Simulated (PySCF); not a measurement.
# C3H9GaO: NMR shifts and electronic excitations at several levels of theory, part 2 of 2

PySCF 2.14.0. Atoms count from 0.

## (8) NMR shieldings: PBE0/aug-cc-pVDZ

The job: settings as JSON, then the geometry in Å.

```
{"job": {"kind": "nmr", "xc": "PBE0", "basis": "aug-cc-pVDZ", "pop": true}, "charge": 0, "multiplicity": 1}
C     -1.727828     0.852276    -0.222682
C     -1.023300    -0.439075     0.157778
C      0.178333    -0.753924    -0.720412
O      1.124410     0.278082    -0.695345
Ga     2.658729     0.255748     0.216692
H     -2.137012     0.794844    -1.244391
H     -1.025626     1.698211    -0.196115
H     -2.562056     1.074243     0.459855
H     -0.682534    -0.387315     1.208058
H     -1.723901    -1.290574     0.103628
H      0.615936    -1.722294    -0.402423
H     -0.159911    -0.886790    -1.766169
H      2.986382    -1.074990     0.976377
H      3.466555     1.582609     0.110888
```

Level: GIAO PBE0/aug-cc-pVDZ NMR shielding, non-relativistic, gas phase.

The log of the run:

```text
coarse grid: 50384 points
cycle   1  E = -2119.1983406573  dE = -1.620e-01  |g| = 7.611e-01  |ddm| = 7.908e+00
cycle   2  E = -2118.5733428603  dE =  6.250e-01  |g| = 1.820e+00  |ddm| = 3.965e+00
cycle   3  E = -2119.3161246758  dE = -7.428e-01  |g| = 1.629e-01  |ddm| = 2.790e+00
cycle   4  E = -2119.3212976213  dE = -5.173e-03  |g| = 7.921e-02  |ddm| = 5.405e-01
cycle   5  E = -2119.3228355589  dE = -1.538e-03  |g| = 1.214e-02  |ddm| = 1.745e-01
cycle   6  E = -2119.3228720514  dE = -3.649e-05  |g| = 2.723e-03  |ddm| = 3.859e-02
cycle   7  E = -2119.3228736874  dE = -1.636e-06  |g| = 8.991e-04  |ddm| = 1.112e-02
final grid: 106472 points
cycle   8  E = -2119.3228287042  dE = -1.412e-08  |g| = 1.124e-03  |ddm| = 1.368e-02
cycle   9  E = -2119.3228285191  dE =  1.851e-07  |g| = 1.409e-03  |ddm| = 5.221e-03
cycle  10  E = -2119.3228290256  dE = -5.066e-07  |g| = 1.183e-04  |ddm| = 2.852e-03
cycle  11  E = -2119.3228290283  dE = -2.695e-09  |g| = 1.593e-05  |ddm| = 1.847e-04
cycle  12  E = -2119.3228290284  dE = -6.094e-11  |g| = 4.818e-06  |ddm| = 4.476e-05
converged SCF energy = -2119.3228290284

GIAO shielding tensors (ppm)
atom      isotropic    diamagn.    paramagn.     s11        s22        s33       span
  0 C      184.099     207.575     -23.476    170.292    186.314    195.691     25.399
  1 C      160.775     208.012     -47.237    148.652    157.268    176.405     27.754
  2 C      125.846     210.551     -84.704    100.888    113.086    163.565     62.677
  3 O      178.541     380.912    -202.371    -27.321    218.933    344.011    371.331
  4 Ga    1550.771    2637.674   -1086.903   1457.062   1510.156   1685.097    228.036
  5 H       30.736      26.279       4.457     27.073     28.128     37.007      9.933
  6 H       29.785      25.605       4.180     24.976     30.213     34.166      9.191
  7 H       30.450      27.441       3.009     26.187     28.007     37.155     10.968
  8 H       30.086      26.014       4.071     26.095     29.568     34.594      8.499
  9 H       29.756      27.834       1.922     25.330     28.442     35.497     10.167
 10 H       26.956      28.129      -1.173     22.038     28.007     30.822      8.783
 11 H       27.374      28.785      -1.411     22.996     26.886     32.240      9.243
 12 H       25.553      26.379      -0.826     19.923     20.892     35.846     15.923
 13 H       25.700      25.874      -0.174     20.002     20.322     36.778     16.775
```

It took 46 s on 1 thread of Intel Xeon Platinum 8259CL at 2.50GHz, shared host; peak memory 0.92 GiB.

In short: δ C2 69.3, C1 34.3, C0 11.0, O3 157.4, H12 5.77, H10 4.23 ppm (means over like atoms).

## (9) Shielding tensors: PBE0/pcSseg-0

Settings changed since step 8:

```diff
@@ -1,2 +1,2 @@
-{"job": {"kind": "nmr", "xc": "PBE0", "basis": "aug-cc-pVDZ", "pop": true}, "charge": 0, "multiplicity": 1}
+{"job": {"kind": "nmr", "xc": "PBE0", "basis": "pcSseg-0", "pop": true}, "charge": 0, "multiplicity": 1}
 C     -1.727828     0.852276    -0.222682
```

With the program's defaults for keys left out, this is: GIAO PBE0/pcSseg-0 NMR shielding, non-relativistic, gas phase.

The log of the run:

```text
coarse grid: 50384 points
cycle   1  E = -2116.5625590784  dE = -6.682e-01  |g| = 6.955e-01  |ddm| = 3.418e+00
cycle   2  E = -2116.0636436333  dE =  4.989e-01  |g| = 1.643e+00  |ddm| = 2.420e+00
cycle   3  E = -2116.6575998802  dE = -5.940e-01  |g| = 1.275e-01  |ddm| = 1.903e+00
cycle   4  E = -2116.6608412873  dE = -3.241e-03  |g| = 6.641e-02  |ddm| = 2.273e-01
cycle   5  E = -2116.6619228120  dE = -1.082e-03  |g| = 6.033e-03  |ddm| = 6.955e-02
cycle   6  E = -2116.6619323238  dE = -9.512e-06  |g| = 1.044e-03  |ddm| = 8.915e-03
final grid: 106472 points
cycle   7  E = -2116.6619726901  dE = -2.308e-08  |g| = 1.288e-03  |ddm| = 2.886e-03
cycle   8  E = -2116.6619722784  dE =  4.116e-07  |g| = 1.976e-03  |ddm| = 2.953e-03
cycle   9  E = -2116.6619730088  dE = -7.304e-07  |g| = 2.727e-04  |ddm| = 1.951e-03
cycle  10  E = -2116.6619730253  dE = -1.648e-08  |g| = 3.339e-05  |ddm| = 3.330e-04
cycle  11  E = -2116.6619730256  dE = -2.974e-10  |g| = 2.916e-06  |ddm| = 4.622e-05
converged SCF energy = -2116.6619730256

GIAO shielding tensors (ppm)
atom      isotropic    diamagn.    paramagn.     s11        s22        s33       span
  0 C      180.160     245.252     -65.092    165.867    181.969    192.646     26.779
  1 C      159.243     246.079     -86.836    144.006    155.024    178.700     34.694
  2 C      118.032     240.486    -122.454     89.286    105.206    159.603     70.318
  3 O      164.211     394.497    -230.286    -95.714    205.572    382.776    478.490
  4 Ga    1500.695    2632.212   -1131.517   1408.697   1511.263   1582.124    173.427
  5 H       31.853      29.123       2.730     28.122     29.233     38.204     10.082
  6 H       30.954      28.013       2.941     25.306     31.606     35.949     10.644
  7 H       31.781      29.087       2.694     27.280     29.069     38.993     11.713
  8 H       31.581      30.165       1.416     27.602     31.243     35.898      8.296
  9 H       31.397      31.473      -0.076     26.503     29.979     37.709     11.206
 10 H       28.435      29.691      -1.257     23.154     29.483     32.667      9.513
 11 H       28.381      29.157      -0.775     23.688     27.876     33.580      9.892
 12 H       26.512      28.569      -2.056     20.626     22.583     36.327     15.701
 13 H       26.660      28.720      -2.060     21.077     21.468     37.436     16.359
```

Run time: 15 s. Hardware: 1 thread of Intel Xeon Platinum 8259CL at 2.50GHz, shared host; peak memory 0.48 GiB.

This run: δ C2 75.5, C1 34.3, C0 13.4, O3 173.6, H12 6.25, H10 4.42 ppm (means over like atoms).

## (10) TDDFT and polarisability: HF/def2-SVPD

Settings changed since step 9:

```diff
@@ -1,2 +1,2 @@
-{"job": {"kind": "nmr", "xc": "PBE0", "basis": "pcSseg-0", "pop": true}, "charge": 0, "multiplicity": 1}
+{"job": {"kind": "uv", "xc": "HF", "basis": "def2-SVPD", "ip": true}, "charge": 0, "multiplicity": 1}
 C     -1.727828     0.852276    -0.222682
```

Level: TDDFT HF/def2-SVPD, vertical, gas phase, core orbitals frozen in the response.

The log of the run:

```text
final grid: 106472 points
cycle   1  E = -2116.4739233903  dE = -5.527e-02  |g| = 6.451e-01  |ddm| = 4.383e+00
cycle   2  E = -2116.5446555689  dE = -7.073e-02  |g| = 4.361e-01  |ddm| = 1.315e+00
cycle   3  E = -2116.5792695217  dE = -3.461e-02  |g| = 7.121e-02  |ddm| = 5.584e-01
cycle   4  E = -2116.5808942070  dE = -1.625e-03  |g| = 1.349e-02  |ddm| = 1.454e-01
cycle   5  E = -2116.5809525439  dE = -5.834e-05  |g| = 3.332e-03  |ddm| = 2.877e-02
cycle   6  E = -2116.5809565337  dE = -3.990e-06  |g| = 6.696e-04  |ddm| = 9.251e-03
cycle   7  E = -2116.5809567588  dE = -2.251e-07  |g| = 1.890e-04  |ddm| = 2.498e-03
cycle   8  E = -2116.5809567745  dE = -1.562e-08  |g| = 7.479e-05  |ddm| = 6.035e-04
cycle   9  E = -2116.5809567761  dE = -1.641e-09  |g| = 1.791e-05  |ddm| = 1.618e-04
cycle  10  E = -2116.5809567762  dE = -1.510e-10  |g| = 5.309e-06  |ddm| = 5.921e-05
converged SCF energy = -2116.5809567762

Static polarisability (au): isotropic 65.116, principal 57.279 64.765 73.303

Singlet excitations
state   eV       nm        f      main configurations
  1   6.7708    183.1   0.00112   H-1->L 0.58, H-2->L 0.29
  2   7.6288    162.5   0.01753   H-2->L 0.56, H-1->L 0.21
  3   7.7514    160.0   0.06143   H->L 0.75
  4   8.7038    142.4   0.00699   H->L+2 0.43, H->L+1 0.11, H->L+3 0.08
  5   8.8676    139.8   0.04805   H-1->L+2 0.56
  6   9.1293    135.8   0.12302   H-1->L+1 0.48, H-2->L+1 0.16, H-2->L+2 0.14
  7   9.3681    132.3   0.22105   H-2->L+2 0.35, H-1->L+3 0.14, H-2->L+1 0.14
  8   9.6120    129.0   0.03700   H->L+1 0.38, H->L+3 0.10, H->L+5 0.09
  9   9.8008    126.5   0.19588   H-1->L+3 0.26, H-2->L+1 0.15, H-6->L 0.10
 10   9.8954    125.3   0.21109   H-6->L 0.20, H-4->L 0.11, H-2->L+3 0.10

Triplet excitations (Tamm-Dancoff, eV): 5.9980 6.8296 7.1210 7.3849
Vertical ionisation energy (delta-SCF) = 8.7244 eV
```

It took 63 s on 1 thread of Intel Xeon Platinum 8259CL at 2.50GHz, shared host; peak memory 0.74 GiB.

The orbitals next to the gap, with their largest atomic shares:

```csv
orbital,eV,atoms
HOMO−3,-12.91,"C1 25 %, C0 23 %, H9 12 %"
HOMO−2,-12.06,"Ga4 28 %, H13 24 %, H12 12 %"
HOMO−1,-11.57,"O3 38 %, Ga4 15 %, H12 13 %"
HOMO,-11.41,"O3 46 %, C2 17 %, C1 14 %"
LUMO,1.39,"Ga4 64 %, O3 13 %, H12 10 %"
LUMO+1,1.66,"Ga4 86 %, H13 4 %"
LUMO+2,2.66,"Ga4 50 %, C2 7 %, O3 6 %"
```

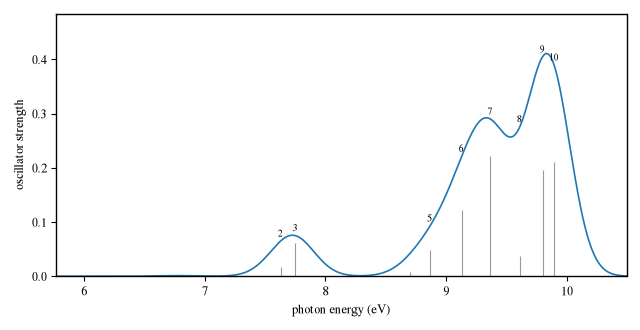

Absorption spectrum from the 10 singlet states computed; above the last one it falls off for lack of states. Lines are broadened to a width of 0.40 eV (Gaussian).

Further results of this job:

```csv
property,computed
dipole moment (D),1.33
polarisability (Å³),9.65
HOMO–LUMO gap (eV),12.80
−ε(HOMO) (eV),11.41
```

## (11) Excited states and response: LDA/def2-SVPD

Settings changed since step 10:

```diff
@@ -1,2 +1,2 @@
-{"job": {"kind": "uv", "xc": "HF", "basis": "def2-SVPD", "ip": true}, "charge": 0, "multiplicity": 1}
+{"job": {"kind": "uv", "xc": "LDA", "basis": "def2-SVPD", "ip": true}, "charge": 0, "multiplicity": 1}
 C     -1.727828     0.852276    -0.222682
```

Level: TDDFT LDA/def2-SVPD, vertical, gas phase, core orbitals frozen in the response.

The log of the run:

```text
coarse grid: 50384 points
cycle   1  E = -2114.5240004598  dE = -2.280e-01  |g| = 1.137e+00  |ddm| = 5.070e+00
cycle   2  E = -2111.8762375514  dE =  2.648e+00  |g| = 3.312e+00  |ddm| = 8.517e+00
cycle   3  E = -2114.6440692843  dE = -2.768e+00  |g| = 7.112e-01  |ddm| = 7.564e+00
cycle   4  E = -2114.7441386054  dE = -1.001e-01  |g| = 1.588e-01  |ddm| = 8.846e-01
cycle   5  E = -2114.7475881106  dE = -3.450e-03  |g| = 6.684e-02  |ddm| = 3.577e-01
cycle   6  E = -2114.7488581017  dE = -1.270e-03  |g| = 2.702e-02  |ddm| = 1.169e-01
cycle   7  E = -2114.7490079998  dE = -1.499e-04  |g| = 7.507e-03  |ddm| = 3.749e-02
cycle   8  E = -2114.7490213846  dE = -1.338e-05  |g| = 1.677e-03  |ddm| = 1.089e-02
cycle   9  E = -2114.7490220034  dE = -6.188e-07  |g| = 3.826e-04  |ddm| = 2.886e-03
final grid: 106472 points
cycle  10  E = -2114.7489199016  dE = -4.959e-08  |g| = 7.437e-04  |ddm| = 9.818e-03
cycle  11  E = -2114.7489191843  dE =  7.173e-07  |g| = 2.031e-03  |ddm| = 3.455e-03
cycle  12  E = -2114.7489200084  dE = -8.241e-07  |g| = 2.044e-04  |ddm| = 2.550e-03
cycle  13  E = -2114.7489200178  dE = -9.398e-09  |g| = 2.657e-05  |ddm| = 2.889e-04
cycle  14  E = -2114.7489200180  dE = -1.655e-10  |g| = 3.556e-06  |ddm| = 4.152e-05
converged SCF energy = -2114.7489200180

Static polarisability (au): isotropic 77.750, principal 64.485 75.330 93.435

Singlet excitations
state   eV       nm        f      main configurations
  1   4.4299    279.9   0.00203   H-1->L 0.55, H->L 0.45
  2   4.8362    256.4   0.08445   H->L 0.52, H-1->L 0.43
  3   5.4619    227.0   0.00118   H-2->L 0.96
  4   5.7245    216.6   0.00061   H-3->L 0.96
  5   6.1923    200.2   0.01454   H->L+1 0.73, H-1->L+1 0.24
  6   6.2690    197.8   0.02163   H-4->L 0.55, H-1->L+1 0.37
  7   6.3883    194.1   0.03333   H-4->L 0.35, H-1->L+1 0.29, H-1->L+2 0.17
  8   6.4022    193.7   0.01029   H->L+2 0.95
  9   6.5213    190.1   0.02792   H-1->L+2 0.73, H-5->L 0.11
 10   6.6741    185.8   0.03033   H-5->L 0.83

Triplet excitations (Tamm-Dancoff, eV): 4.0961 4.2702 5.1342 5.6703
Vertical ionisation energy (delta-SCF) = 9.6902 eV
Vertical electron affinity (delta-SCF) = -0.1728 eV
```

It took 4.3 min on 1 thread of Intel Xeon Platinum 8259CL at 2.50GHz, shared host; peak memory 0.77 GiB.

Key values: HOMO -6.60 eV, LUMO -2.29 eV; lowest singlet 4.43 eV.

## (12) Ultraviolet spectrum: PBE/def2-SVPD

Settings changed since step 11:

```diff
@@ -1,2 +1,2 @@
-{"job": {"kind": "uv", "xc": "LDA", "basis": "def2-SVPD", "ip": true}, "charge": 0, "multiplicity": 1}
+{"job": {"kind": "uv", "xc": "PBE", "basis": "def2-SVPD", "ip": true}, "charge": 0, "multiplicity": 1}
 C     -1.727828     0.852276    -0.222682
```

Level: TDDFT PBE/def2-SVPD, vertical, gas phase, core orbitals frozen in the response.

The log of the run:

```text
coarse grid: 50384 points
cycle   1  E = -2118.6768681499  dE = -2.345e-01  |g| = 1.103e+00  |ddm| = 4.980e+00
cycle   2  E = -2116.0733485659  dE =  2.604e+00  |g| = 3.254e+00  |ddm| = 8.547e+00
cycle   3  E = -2118.8039731033  dE = -2.731e+00  |g| = 6.520e-01  |ddm| = 7.504e+00
cycle   4  E = -2118.8889656547  dE = -8.499e-02  |g| = 1.717e-01  |ddm| = 8.650e-01
cycle   5  E = -2118.8931330116  dE = -4.167e-03  |g| = 5.723e-02  |ddm| = 3.180e-01
cycle   6  E = -2118.8940480146  dE = -9.150e-04  |g| = 2.427e-02  |ddm| = 1.062e-01
cycle   7  E = -2118.8941701181  dE = -1.221e-04  |g| = 6.522e-03  |ddm| = 3.265e-02
cycle   8  E = -2118.8941802823  dE = -1.016e-05  |g| = 1.383e-03  |ddm| = 9.822e-03
cycle   9  E = -2118.8941807270  dE = -4.447e-07  |g| = 2.972e-04  |ddm| = 2.479e-03
final grid: 106472 points
cycle  10  E = -2118.8941151263  dE = -1.262e-07  |g| = 5.813e-04  |ddm| = 1.082e-02
cycle  11  E = -2118.8941146813  dE =  4.450e-07  |g| = 1.587e-03  |ddm| = 2.548e-03
cycle  12  E = -2118.8941151964  dE = -5.150e-07  |g| = 1.149e-04  |ddm| = 1.891e-03
cycle  13  E = -2118.8941152001  dE = -3.704e-09  |g| = 1.698e-05  |ddm| = 2.079e-04
cycle  14  E = -2118.8941152001  dE = -6.321e-11  |g| = 4.199e-06  |ddm| = 2.463e-05
converged SCF energy = -2118.8941152001

Static polarisability (au): isotropic 76.311, principal 63.608 73.770 91.553

Singlet excitations
state   eV       nm        f      main configurations
  1   4.5390    273.2   0.00144   H-1->L 0.92, H->L 0.08
  2   4.8844    253.8   0.08273   H->L 0.87
  3   5.6425    219.7   0.00102   H-2->L 0.98
  4   5.9522    208.3   0.00091   H-3->L 0.98
  5   6.1776    200.7   0.01389   H->L+1 0.93
  6   6.3505    195.2   0.04968   H-1->L+1 0.72, H-4->L 0.12, H-1->L+2 0.09
  7   6.3694    194.7   0.00911   H->L+2 0.99
  8   6.4653    191.8   0.01017   H-1->L+2 0.56, H-4->L 0.43
  9   6.5511    189.3   0.03206   H-4->L 0.41, H-1->L+2 0.32, H-1->L+1 0.15
 10   6.7940    182.5   0.02144   H-5->L 0.89

Triplet excitations (Tamm-Dancoff, eV): 4.1170 4.3509 5.2502 5.8543
Vertical ionisation energy (delta-SCF) = 9.5833 eV
Vertical electron affinity (delta-SCF) = -0.3061 eV
```

Wall time 5.4 min (1 thread of Intel Xeon Platinum 8259CL at 2.50GHz, shared host); peak memory 0.67 GiB.

This run: HOMO -6.44 eV, LUMO -2.04 eV; lowest singlet 4.54 eV.

## (13) Side by side: NMR shifts

Shifts (ppm) of some atoms, chosen among heavy atoms and hydrogens apart, means over like atoms, with basis size and wall time:

```csv
run,C2,C1,C0,H12,H10,O3,Ga4,functions,time
PBE0/6-31G*,68.4,32.2,11.7,6.17,4.21,156.7,321,106,16 s
PBE0/def2-SVP,68.5,31.8,11.2,5.56,4.02,165.1,348,133,20 s
PBE0/def2-TZVP,72.7,34.7,11.6,5.66,4.13,163.4,369,226,47 s
PBE0/cc-pVDZ,70.2,34.9,12.4,5.65,4.13,172.3,334,128,25 s
PBE0/cc-pVTZ,72.0,34.3,11.4,5.52,4.14,164.8,351,289,75 s
PBE0/aug-cc-pVDZ,69.3,34.3,11.0,5.77,4.23,157.4,324,209,46 s
PBE0/pcSseg-0,75.5,34.3,13.4,6.25,4.42,173.6,413,79,15 s
```

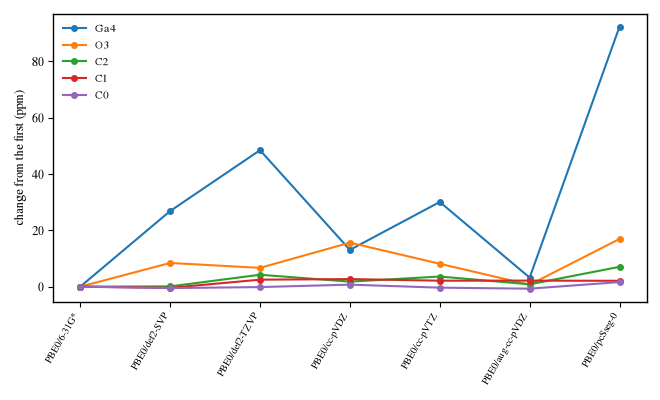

How five of the tabulated atoms move from run to run.

## (14) Run by run: electronic excitations

Excitations and ground-state properties, with basis size and wall time:

```csv
run,lowest singlet (eV),brightest (eV),f,gap (eV),α (Å³),μ (D),functions,time
HF/def2-SVPD,6.77,9.37,0.221,12.80,9.65,1.33,193,63 s
LDA/def2-SVPD,4.43,4.84,0.084,4.31,11.52,1.01,193,4.3 min
PBE/def2-SVPD,4.54,4.88,0.083,4.40,11.31,0.97,193,5.4 min
```

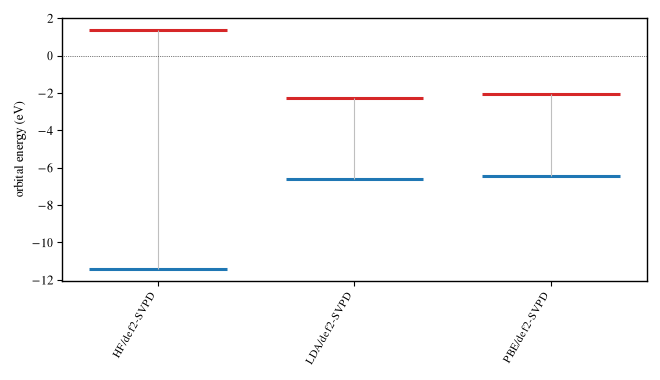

HOMO (blue) and LUMO (red) run by run.

## (15) Summary of results

The summary covers parts 1 to 2.

```
                                                            quantity                        value
                                                         point group                           C1
                                rotational constants (main isotopes)         9.13, 1.27, 1.22 GHz
                                13C shifts against TMS (PBE0/6-31G*)         68.4, 32.2, 11.7 ppm
1H shifts against TMS (PBE0/6-31G*, means over atoms taken as alike)   6.17, 4.21, 1.37, 1.03 ppm
                                17O shifts against H2O (PBE0/6-31G*)                    156.7 ppm
                             71Ga shifts against GaH4- (PBE0/6-31G*)                      321 ppm
                                       lowest singlet (HF/def2-SVPD)  6.77 eV (183 nm), f = 0.001
                            brightest single state of those computed  state 7, 9.37 eV, f = 0.221
                                                      lowest triplet                      6.00 eV
                                   vertical ionisation energy (ΔSCF)                      8.72 eV
                                           range of the shift of Ga4               321 to 413 ppm
                                         range of the lowest singlet              4.43 to 6.77 eV
```

In words: Single values in the summary come from the first run of each kind that ended normally (PBE0/6-31G*; HF/def2-SVPD), which need not be the best level. The optimisation took 23 steps and gained 0.469 eV; among the close pairs (by a distance rule), O3–Ga4 changed most, from 1.678 to 1.785 Å. At PBE0/6-31G*: Shielding is most anisotropic at O3 (span 404 ppm, paramagnetic term -217 ppm). The lowest singlet, at 6.77 eV, is HOMO−1→LUMO 0.58, HOMO−2→LUMO 0.29 and is weak; of the 10 states computed, the strongest absorption comes from state 7 at 9.37 eV (the last state computed is bright too, and its partners may lie past the list). The lowest triplet lies 0.77 eV below the lowest singlet (triplets in Tamm-Dancoff, singlets in full TDDFT). At HF/def2-SVPD, the highest states lie near or above the ionisation energy, where they hang on the basis. The orbital energy would give 11.41 eV for ionisation, ΔSCF gives 8.72 eV. In ppm, Ga4 moves most: its shift spreads over 92 ppm, from 321 (PBE0/6-31G*) to 413 (PBE0/pcSseg-0). Part of that comes from the computed reference. The lowest singlet runs from 4.43 eV (LDA/def2-SVPD) to 6.77 eV (HF/def2-SVPD), while the orbital gap spans 4.31 to 12.80 eV: the excitation energy moves far less from run to run than the orbital gap does. The lowest state need not be the same one in every run. The runs solved for a few states only, so the brightest column depends on that window. Spin-orbit coupling is left out, which matters for shieldings and couplings at and beside the heavy atoms.
